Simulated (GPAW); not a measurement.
# Sc K ELNES/XANES of Sc3SnC (Pm-3m) from DFT

What does one-electron theory with a core hole give for the Sc K edge of Sc3SnC (Pm-3m)?

Calculated with GPAW 26.7.0; X-ray absorption from dipole matrix elements to empty bands, plane-wave PAW LDA.

**1. Set-up**

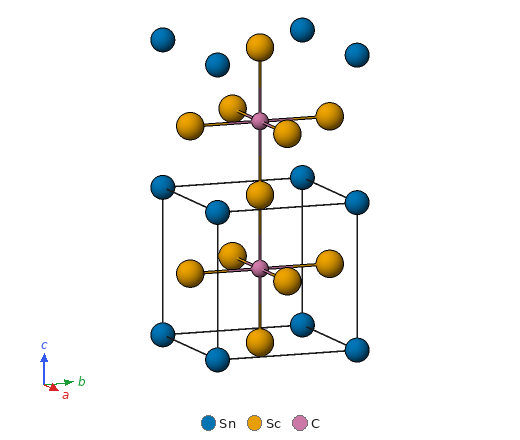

The starting structure, seen slightly off an axis (tin blue, scandium orange, carbon pink). 1×1×2 cells are drawn. Some periodic images of atoms are drawn too.

Structure file:

```cif
data_structure
_symmetry_space_group_name_H-M 'P 1'
_symmetry_Int_Tables_number 1
_cell_length_a 4.5303
_cell_length_b 4.5303
_cell_length_c 4.5303
_cell_angle_alpha 90.000
_cell_angle_beta 90.000
_cell_angle_gamma 90.000
_cell_volume 92.98
loop_
_atom_site_label
_atom_site_type_symbol
_atom_site_fract_x
_atom_site_fract_y
_atom_site_fract_z
_atom_site_occupancy
Sn1 Sn 0.00000 0.00000 0.00000 1
Sc2 Sc 0.50000 0.00000 0.50000 1
Sc3 Sc 0.50000 0.50000 0.00000 1
Sc4 Sc 0.00000 0.50000 0.50000 1
C5 C 0.50000 0.50000 0.50000 1
```

**2. The field without a hole**

The ground state comes first: it tells whether the system has a gap, which decides how the excited electron is treated.

Contents of scf.py:

```python
import numpy as np
from ase import Atoms
from ase.parallel import parprint, paropen
from gpaw import GPAW, PW, FermiDirac, Mixer, MixerDif, setup_paths
from gpaw.test import gen
setup_paths.insert(0, '.')
gen('Sc', name='nch1s', xcname='LDA', corehole=(1, 0, 0), write_xml=True)
from gpaw.mpi import world
world.barrier()

atoms = Atoms('SnSc3C',
    cell=[[4.53027743, 0, 0],
     [0, 4.53027743, 0],
     [0, 0, 4.53027743]],
    scaled_positions=[[0, 0, 0],
     [0.5, 0, 0.5],
     [0.5, 0.5, 0],
     [0, 0.5, 0.5],
     [0.5, 0.5, 0.5]],
    pbc=True)
atoms.calc = calc = GPAW(legacy_gpaw=True, mode=PW(430, force_complex_dtype=True), xc='LDA', setups={1: 'nch1s'},
    kpts={'size': (6, 6, 6), 'gamma': True}, occupations=FermiDirac(0.05),
    charge=0, mixer=Mixer(0.1, 5, 50), maxiter=150,
    convergence={'density': 0.0001, 'eigenstates': 1e-6}, txt='scf.txt')
energy = atoms.get_potential_energy() + calc.get_reference_energy()
ef = calc.get_fermi_level()
out = dict(energy=energy, fermi=ef, forces=atoms.get_forces().tolist())
parprint(f'all-electron energy {energy:.4f} eV, Fermi level {ef:.4f} eV')
ev = np.array([[calc.get_eigenvalues(k, s) for k in range(len(calc.get_ibz_k_points()))] for s in range(calc.get_number_of_spins())])
out['homo'], out['lumo'], out['counts'] = ev[ev < ef].max(), ev[ev > ef].min(), sorted(set((ev < ef).sum((0, 2)).tolist()))
out['filled'] = (ev[:, 0] < ef).sum(1).tolist()
import json
with paropen('out.json', 'w') as f:
    json.dump(out, f)
```

Launch:

```console
> OMP_NUM_THREADS=1 mpirun -n 4 gpaw python scf.py
```

Numbers of over 12 decimals in the logs are rounded to 6 here.

The log of the run:

```text
Input parameters:
  convergence: {density: 0.0001,
                eigenstates: 1e-06}
  kpts: {gamma: True,
         size: (6, 6, 6)}
  maxiter: 150
  mixer: {backend: pulay,
          beta: 0.1,
          method: separate,
          nmaxold: 5,
          weight: 50}
  mode: {ecut: 430.0,
         force_complex_dtype: True,
         name: pw}
  occupations: {fixmagmom: False,
                name: fermi-dirac,
                width: 0.05}
  setups: {1: nch1s}

Initialize ...

[... PAW data sets ...]

Reference energy: -231109.273986  # eV

Spin-paired calculation

[... convergence settings ...]
Symmetries present (total): 16
  [... symmetry matrices ...]

216 k-points: 6 x 6 x 6 Monkhorst-Pack grid + [1/12,1/12,1/12]
40 k-points in the irreducible part of the Brillouin zone
       k-points in crystal coordinates                weights
   0:     0.00000000    0.00000000    0.00000000          1/216
   1:     0.00000000    0.16666667    0.00000000          2/216
   2:     0.00000000    0.33333333    0.00000000          2/216
   3:     0.00000000    0.50000000    0.00000000          1/216
   4:     0.16666667    0.00000000    0.00000000          4/216
   5:     0.16666667    0.00000000    0.16666667          4/216
   6:     0.16666667    0.16666667    0.00000000          8/216
   7:     0.16666667    0.16666667    0.16666667          8/216
   8:     0.16666667    0.33333333    0.00000000          8/216
   9:     0.16666667    0.33333333    0.16666667          8/216
          ...
  39:     0.50000000    0.50000000    0.50000000          1/216

Wave functions: Plane wave expansion
  Cutoff energy: 430.000 eV
  Number of coefficients (min, max): 1856, 1924
  Pulay-stress correction: 0.000000 eV/Ang^3 (de/decut=0.000000)
  Using FFTW library
  Wavefunction extrapolation:
    Improved wavefunction reuse through dual PAW basis

Occupation numbers: Fermi-Dirac:
  width: 0.0500  # eV

Eigensolver
   Davidson(niter=2)

Densities:
  Coarse grid: 24*24*24 grid
  Fine grid: 48*48*48 grid
  Total Charge: 0.000000

Density mixing:
  Method: separate
  Backend: pulay
  Linear mixing parameter: 0.1
  old densities: 5
  Width of damping distribution: 1.1
  Damping of long wavelength oscillations: 50

[... Hamiltonian set-up ...]
Number of atoms: 5
Number of atomic orbitals: 52
Number of bands in calculation: 35
Number of valence electrons: 51
Bands to converge: occupied

... initialized

Initializing position-dependent things.

Density initialized from atomic densities
Creating initial wave functions:
  35 bands from LCAO basis set

Positions:
   0 Sn     0.000000    0.000000    0.000000    ( 0.0000,  0.0000,  0.0000)
   1 Sc     2.265139    0.000000    2.265139    ( 0.0000,  0.0000,  0.0000)
   2 Sc     2.265139    2.265139    0.000000    ( 0.0000,  0.0000,  0.0000)
   3 Sc     0.000000    2.265139    2.265139    ( 0.0000,  0.0000,  0.0000)
   4 C      2.265139    2.265139    2.265139    ( 0.0000,  0.0000,  0.0000)

Unit cell:
           periodic     x           y           z      points  spacing
  1. axis:    yes    4.530277    0.000000    0.000000    24     0.1888
  2. axis:    yes    0.000000    4.530277    0.000000    24     0.1888
  3. axis:    yes    0.000000    0.000000    4.530277    24     0.1888

  Lengths:   4.530277   4.530277   4.530277
  Angles:   90.000000  90.000000  90.000000

Effective grid spacing dv^(1/3) = 0.1888

iter:   1   -38.484698
iter:   2   -36.240230   -0.10  -1.20
iter:   3   -34.584933   +0.40  -1.29
iter:   4   -34.660778   -0.48  -1.66
iter:   5   -34.708592   -0.69  -1.63
iter:   6   -34.845451   -0.70  -1.60
iter:   7   -34.858368   -1.15  -2.09
iter:   8   -34.851232c  -1.54  -2.09
iter:   9   -34.889850   -1.71  -2.09
iter:  10   -34.862569   -2.16  -2.06
iter:  11   -35.189053   -0.36  -2.06
iter:  12   -34.709167   -1.52  -1.89
iter:  13   -34.690929   -1.93  -2.42
iter:  14   -34.692973c  -2.43  -2.78
iter:  15   -34.693110c  -3.22  -2.83
iter:  16   -34.704631c  -2.47  -2.88
iter:  17   -34.694337c  -3.18  -2.68
iter:  18   -34.692558c  -2.88  -3.00
iter:  19   -34.692941c  -3.28  -3.56
iter:  20   -34.693009c  -3.78  -3.49
iter:  21   -34.692956c  -4.40  -3.45
iter:  22   -34.693056c  -4.14  -3.57
iter:  23   -34.692956c  -4.82  -3.66
iter:  24   -34.692952c  -5.33  -4.00c
iter:  25   -34.693024c  -4.55  -4.08c
iter:  26   -34.692945c  -4.66  -3.78
iter:  27   -34.692947c  -5.40  -4.56c
iter:  28   -34.692951c  -6.03c -4.71c

Converged after 28 iterations.

Dipole moment: (-0.000000, -0.000000, -0.000000) |e|*Ang

Energy contributions relative to reference atoms: (reference = -231109.273986)

Kinetic:         +7.042472
Potential:       -7.161206
External:        +0.000000
XC:             -35.163666
Entropy (-ST):   -0.022248
Local:           +0.600572
SIC:             +0.000000
--------------------------
Free energy:    -34.704075
Extrapolated:   -34.692951

Showing only first 2 kpts
 Kpt  Band  Eigenvalues  Occupancy
  0    23      6.39408    2.00000
  0    24      6.94987    1.99996
  0    25      6.94988    1.99996
  0    26      6.94988    1.99996

  1    23      6.57861    2.00000
  1    24      6.57861    2.00000
  1    25      6.60049    2.00000
  1    26      7.03029    1.99978

Fermi level: 7.48571

No gap
No difference between direct/indirect transitions

Forces in eV/Ang:
  0 Sn   -0.00000    0.00000   -0.00000
  1 Sc   -0.00000    0.00000   -0.00000
  2 Sc    0.00000    0.00000   -0.00000
  3 Sc   -0.00000    0.00000    0.00000
  4 C     0.00000    0.00000    0.00000
Scalar-relativistic atomic LDA calculation for Sc (Scandium, Z=21)
Core hole in 1s state (1s occupation: 2.0)
600 radial gridpoints.
|------------------------------------------------|
|------------------------------------------------|
[... the atom generator's iteration count ...]

Energy contributions:
-------------------------
Kinetic:     +767.457608
XC:           -37.092069
Potential:  -1492.606323
-------------------------
Total:       -762.240784

state      eigenvalue         ekin         rmax
-----------------------------------------------
1s^2.0 :  -161.115533   213.479235        0.048
2s^2.0 :   -17.378234    36.310250        0.284
2p^6.0 :   -14.259882    35.282801        0.232
3s^2.0 :    -2.010394     7.346128        0.926
3p^6.0 :    -1.233599     6.170333        0.967
3d^1.0 :    -0.125875     2.904225        1.096
4s^2.0 :    -0.157729     0.781674        3.069
4p^0.0 :    -0.055869     0.428549        4.035
-----------------------------------------------
(units: Bohr and Hartree)

Generating PAW setup
Kinetic energy of the core from tauc = 714.815722
Cutoffs:
rc(s)=2.320
rc(p)=2.420
rc(d)=2.260
rc(vbar)=2.260
rc(comp)=2.320
rc(nct)=2.420

Kinetic energy of the core states: 711.275779
Charge: 0.0
Core electrons: 10.0
Valence electrons: 11.0
Pseudo-core charge: 0.000003
Shape function alpha=1.858
Pseudo-electron charge 5.370589
state    eigenvalue         norm
--------------------------------
3s(2) :    -2.010394     0.485647
4s(2) :    -0.157729     0.974367
3p(6) :    -1.233599     0.308068
4p(0) :    -0.055869     0.980668
3d(1) :    -0.125875     0.602148
*d    :     0.874125
--------------------------------

Diagonalizing with gridspacing h=0.050

state   all-electron     PAW
-------------------------------
3s:      -2.010394    -2.010857
3p:      -1.233599    -1.234662
3d:      -0.125875    -0.126424
*f:                    0.063053
-------------------------------
all-electron energy -231143.9669 eV, Fermi level 7.4857 eV
```

It took 23 s on 4 MPI ranks of Intel Xeon Platinum 8375C at 2.90GHz (Ice Lake), shared host; peak memory 0.22 GiB; 91 s of CPU time.

The mesh shows no gap, so the system is treated as a metal and the core electron is put at the Fermi level (neutral cell).

**3. Spectrum without a core hole, Sc atom 2**

This cheap baseline ignores the attraction of the hole: it shows the absorber's empty states as they are in the ground state. The data set with a hole of occupation 0 only carries the core orbital.

The absorber has 2 C at 2.27 Å (linear, site symmetry 4/mmm).

Contents of xas.py:

```python
import numpy as np
from ase import Atoms
from ase.parallel import parprint, paropen
from gpaw import GPAW, PW, FermiDirac, Mixer, MixerDif, setup_paths
from gpaw.test import gen
setup_paths.insert(0, '.')
gen('Sc', name='nch1s', xcname='LDA', corehole=(1, 0, 0), write_xml=True)
from gpaw.mpi import world
world.barrier()

atoms = Atoms('SnSc3C',
    cell=[[4.53027743, 0, 0],
     [0, 4.53027743, 0],
     [0, 0, 4.53027743]],
    scaled_positions=[[0, 0, 0],
     [0.5, 0, 0.5],
     [0.5, 0.5, 0],
     [0, 0.5, 0.5],
     [0.5, 0.5, 0.5]],
    pbc=True)
atoms.calc = calc = GPAW(legacy_gpaw=True, mode=PW(430, force_complex_dtype=True), xc='LDA', setups={1: 'nch1s'},
    kpts={'size': (8, 8, 8), 'gamma': True}, occupations=FermiDirac(0.1),
    charge=0, mixer=Mixer(0.1, 5, 50), maxiter=150,
    convergence={'density': 0.0001, 'eigenstates': 1e-6}, txt='scf.txt')
energy = atoms.get_potential_energy() + calc.get_reference_energy()
ef = calc.get_fermi_level()
out = dict(energy=energy, fermi=ef, forces=atoms.get_forces().tolist())
parprint(f'all-electron energy {energy:.4f} eV, Fermi level {ef:.4f} eV')
ev = np.array([[calc.get_eigenvalues(k, s) for k in range(len(calc.get_ibz_k_points()))] for s in range(calc.get_number_of_spins())])
out['homo'], out['lumo'], out['counts'] = ev[ev < ef].max(), ev[ev > ef].min(), sorted(set((ev < ef).sum((0, 2)).tolist()))
out['filled'] = (ev[:, 0] < ef).sum(1).tolist()

from ase.units import Ha
from gpaw.xas import dipole_matrix_elements
nb = int(calc.get_number_of_electrons() / 2) + 73
top, nb = nb, nb + 8 + nb // 12
nscf = calc.fixed_density(kpts={'size': (5, 5, 5), 'gamma': True}, nbands=nb,
    convergence={'bands': top, 'eigenstates': 5e-3}, maxiter=60, txt='nscf.txt')
cell = atoms.cell.array
ops = [cell.T @ U.T @ np.linalg.inv(cell.T) for U in nscf.wfs.kd.symmetry.op_scc]
E = np.arange(-25, 34, 0.1)
fwhm = np.interp(E, [4, 25], [0.9, 3.5])
Y, X, zero, highest = 0, 0, 1e9, 1e9
for spin in range(nscf.get_number_of_spins()):
    wfs = nscf.wfs
    mine = wfs.bd.get_slice()  # this rank's bands
    A = dipole_matrix_elements(wfs.setups[1])
    eps = np.zeros((wfs.kd.nibzkpts, nb))
    d = np.zeros((3, A.shape[1], wfs.kd.nibzkpts, nb), complex)
    for kpt in wfs.kpt_u:
        if kpt.s == spin and 1 in kpt.P_ani:
            eps[kpt.k, mine] = kpt.eps_n * Ha
            d[:, :, kpt.k, mine] = (kpt.weight * wfs.nspins / 2) ** 0.5 * np.inner(A, kpt.P_ani[1])
    world.sum(eps)
    world.sum(d)
    T = np.einsum('amkn,bmkn->abkn', d, d.conj()).real
    T = sum(np.einsum('ai,ijkn,bj->abkn', R, T, R) for R in ops) / len(ops)
    empty = eps > ef
    zero, highest = min(zero, eps[empty].min()), min(highest, eps[:, top - 1].min())
    lines = [(eps, T, empty)] if spin == 0 else lines + [(eps, T, empty)]
for eps, T, empty in lines:
    f = np.einsum('aakn->akn', T).reshape(3, -1)
    x = eps.ravel() - zero
    w = np.interp(x, E, fwhm) / 2.35482
    g = np.exp(-0.5 * ((E[:, None] - x) / w) ** 2) / (w * (2 * np.pi) ** 0.5)
    Y = Y + (f * empty.ravel()) @ g.T
    X = X + (f * ~empty.ravel()) @ g.T
out.update(E=E.round(2).tolist(), xas=Y.tolist(), xes=X.tolist(), zero=zero, valid=highest - zero, nk=len(eps), nb=nb)
for i in range(0, len(E), 10):
    parprint(f'{E[i]:7.2f}', *(f'{v:10.3e}' for v in Y[:, i]))
import json
with paropen('out.json', 'w') as f:
    json.dump(out, f)
```

Launch:

```console
> OMP_NUM_THREADS=1 mpirun -n 4 gpaw python xas.py
```

The log of the run:

```text
Input parameters:
  convergence: {density: 0.0001,
                eigenstates: 1e-06}
  kpts: {gamma: True,
         size: (8, 8, 8)}
  maxiter: 150
  mixer: {backend: pulay,
          beta: 0.1,
          method: separate,
          nmaxold: 5,
          weight: 50}
  mode: {ecut: 430.0,
         force_complex_dtype: True,
         name: pw}
  occupations: {fixmagmom: False,
                name: fermi-dirac,
[...]
*d    :     0.874125
--------------------------------

Diagonalizing with gridspacing h=0.050

state   all-electron     PAW
-------------------------------
3s:      -2.010394    -2.010857
3p:      -1.233599    -1.234662
3d:      -0.125875    -0.126424
*f:                    0.063053
-------------------------------
all-electron energy -231143.9724 eV, Fermi level 7.4764 eV
[...]
32.00  1.206e-06  1.053e-06  1.206e-06
  33.00  1.124e-06  1.101e-06  1.124e-06
[key lines of the parts left out:]
Converged after 30 iterations.
Dipole moment: (-0.000000, -0.000000, -0.000000) |e|*Ang
Free energy:    -34.738716
Fermi level: 7.47636
```

Run time: 53 s. Hardware: 4 MPI ranks; peak memory 0.3 GiB; 3.5 min of CPU time.

The Sc K spectrum, Sc atom 2, no core hole (energy from the lowest empty level; intensity scaled to a mean of 1 over the first 20 eV):

```csv
E (eV),intensity
-2.0,0.00
-0.5,0.03
1.0,0.60
2.5,0.41
4.0,0.38
5.5,0.37
7.0,1.26
8.5,1.08
10.0,1.41
11.5,1.29
13.0,1.22
14.5,1.39
16.0,1.38
17.5,1.31
19.0,1.20
20.5,1.31
22.0,1.33
23.5,1.27
25.0,1.39
26.5,1.72
28.0,1.98
29.5,2.01
31.0,1.85
```

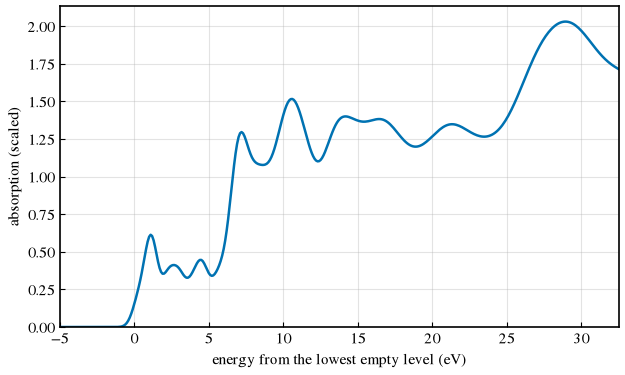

The Sc K edge, Sc atom 2, no core hole: main maxima at 10.6, 14.2 and 28.9 eV.

Main maxima below 30 eV (height): 1.1 eV (0.61), 4.5 eV (0.45), 7.2 eV (1.30), 10.6 eV (1.52), 14.2 eV (1.40), 21.3 eV (1.35) and 28.9 eV (2.03). A K edge sees empty p states, which here mix into the lowest empty bands, so that weight starts at the zero.

The same matrix elements for filled bands give the Sc K emission of Sc atom 2 (ground-state approximation; energy from the lowest empty level, largest value 1):

```csv
E (eV),emission
-24.0,0.00
-22.5,0.00
-21.0,0.02
-19.5,0.00
-18.0,0.00
-16.5,0.00
-15.0,0.00
-13.5,0.00
-12.0,0.00
-10.5,0.04
-9.0,0.23
-7.5,0.14
-6.0,0.00
-4.5,0.10
-3.0,0.41
-1.5,0.51
0.0,0.02
1.5,0.00
3.0,0.00
```

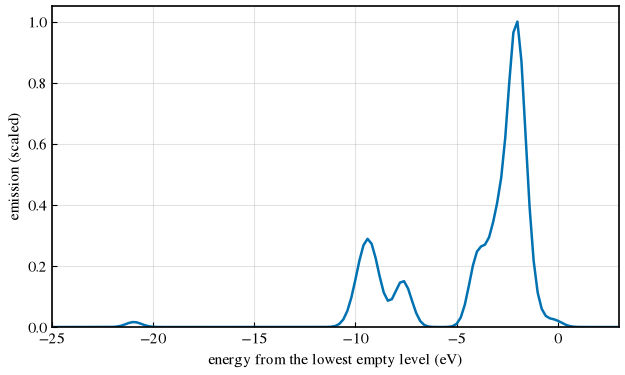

X-ray emission from the filled bands.

Emission maxima: -9.4 eV (0.29), -7.6 eV (0.15) and -2.0 eV (1.00).

**4. Supercell without a hole, the energy reference**

The photon energy needs a difference of total energies, so the cell and mesh of the coming hole run are first run without a hole.

Changes to scf.py since step 2:

```diff
@@ -10,14 +10,19 @@
 
-atoms = Atoms('SnSc3C',
-    cell=[[4.53027743, 0, 0],
-     [0, 4.53027743, 0],
-     [0, 0, 4.53027743]],
+atoms = Atoms('Sn2Sc6C2',
+    cell=[[4.53027743, 0, 4.53027743],
+     [0, 4.53027743, 4.53027743],
+     [-4.53027743, 0, 4.53027743]],
     scaled_positions=[[0, 0, 0],
      [0.5, 0, 0.5],
+     [0.5, 0, 0],
+     [0, 0, 0.5],
+     [0, 0.5, 0.5],
      [0.5, 0.5, 0],
-     [0, 0.5, 0.5],
-     [0.5, 0.5, 0.5]],
+     [0, 0.5, 0],
+     [0.5, 0.5, 0.5],
+     [0.25, 0.5, 0.75],
+     [0.75, 0.5, 0.25]],
     pbc=True)
-atoms.calc = calc = GPAW(legacy_gpaw=True, mode=PW(430, force_complex_dtype=True), xc='LDA', setups={1: 'nch1s'},
-    kpts={'size': (6, 6, 6), 'gamma': True}, occupations=FermiDirac(0.05),
+atoms.calc = calc = GPAW(legacy_gpaw=True, mode=PW(430, force_complex_dtype=True), xc='LDA', setups={2: 'nch1s'},
+    kpts={'size': (5, 5, 5), 'gamma': True}, occupations=FermiDirac(0.1),
     charge=0, mixer=Mixer(0.1, 5, 50), maxiter=150,
```

Launch:

```console
> OMP_NUM_THREADS=1 mpirun -n 4 gpaw python scf.py
```

The log of the run:

```text
Input parameters:
  convergence: {density: 0.0001,
                eigenstates: 1e-06}
  kpts: {gamma: True,
         size: (5, 5, 5)}
  maxiter: 150
  mixer: {backend: pulay,
          beta: 0.1,
          method: separate,
          nmaxold: 5,
          weight: 50}
  mode: {ecut: 430.0,
         force_complex_dtype: True,
         name: pw}
  occupations: {fixmagmom: False,
                name: fermi-dirac,
[...]
4s(2) :    -0.157729     0.974367
3p(6) :    -1.233599     0.308068
4p(0) :    -0.055869     0.980668
3d(1) :    -0.125875     0.602148
*d    :     0.874125
--------------------------------

Diagonalizing with gridspacing h=0.050

state   all-electron     PAW
-------------------------------
3s:      -2.010394    -2.010857
3p:      -1.233599    -1.234662
3d:      -0.125875    -0.126424
*f:                    0.063053
-------------------------------
all-electron energy -462287.9539 eV, Fermi level 7.4764 eV
[key lines of the parts left out:]
Converged after 37 iterations.
Dipole moment: (0.000000, -0.000000, -0.000000) |e|*Ang
Free energy:    -69.482089
Fermi level: 7.47638
```

Elapsed: 66 s, on 4 MPI ranks; peak memory 0.31 GiB; 4.4 min of CPU time.

Reference energy: -462287.954 eV with the cores included.

[end of part 1 of 3]

[Banner, clock and machine lines of the logs are left out without a mark of their own.]

[Logs are printed without paths, hosts, clocks, repeated set-up lines and the standing remarks that a program may print on its own settings, such as how far it seeks lower states.]

[Hosts, paths, dates, database ids (printed as entryN), source tags and the programs' standing remarks are cut or masked in the printed files.]

[Lists of maxima count a maximum above −3 eV only where it reaches 4 % of the highest in the window and stands out from its surroundings by 2 % of it (1.5 % where it reaches 55 %); shoulders and weaker maxima are passed over, and of the rest the first, up to two pre-edge ones and the few strongest are named.]
